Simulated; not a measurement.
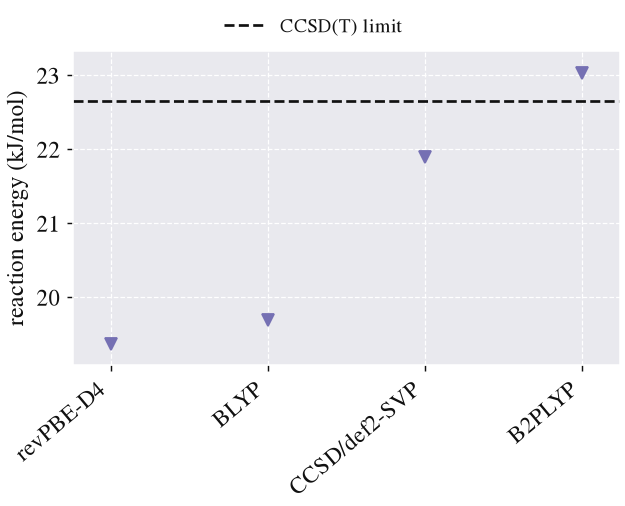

Electronic reaction energy of InHSBr₂ ([SH][In]([Br])[Br]) + CH₄S₂ (CSS) → InHS₂Br₂ (S[S][In]([Br])[Br]) + CH₄S (CS) (SMILES in brackets) at several levels (functionals in def2-TZVPP unless a basis is named), isolated molecules at PBE0-D4 triple-zeta geometries, minima by their frequencies, no zero-point or thermal terms. The line is frozen-core CCSD(T) at the basis limit (MP2 extrapolated from triple and quadruple zeta, plus CCSD(T) less MP2 in a smaller set). B2PLYP holds a correlation term that converges slowly with the basis, so part of the distance to the limit is basis error. No dispersion term is added to BLYP and B2PLYP. The distance of CCSD/def2-SVP to the limit includes basis error. Core potentials past Kr.

Question: Which level comes closest to the line (CCSD(T) limit), and which misses most?

Answer: Closest B2PLYP (23.0 kJ/mol), against 22.6 kJ/mol; farthest revPBE-D4 (19.4 kJ/mol).

Question: What do zero-point energy and temperature add?

Answer: Zero-point change −0.1 kJ/mol; at 298.15 K and 1 bar the CCSD(T) limit plus thermal terms gives an enthalpy of reaction of 24.0 and a free energy of 22.3 kJ/mol (harmonic PBE0-D4 modes, ideal gas).

Note: no scalar relativity up to krypton; outer-core shells are correlated without core-valence functions, which makes the correlated values less sure; spin-orbit coupling is left out, and with In it can shift these values; one conformer of each flexible molecule.
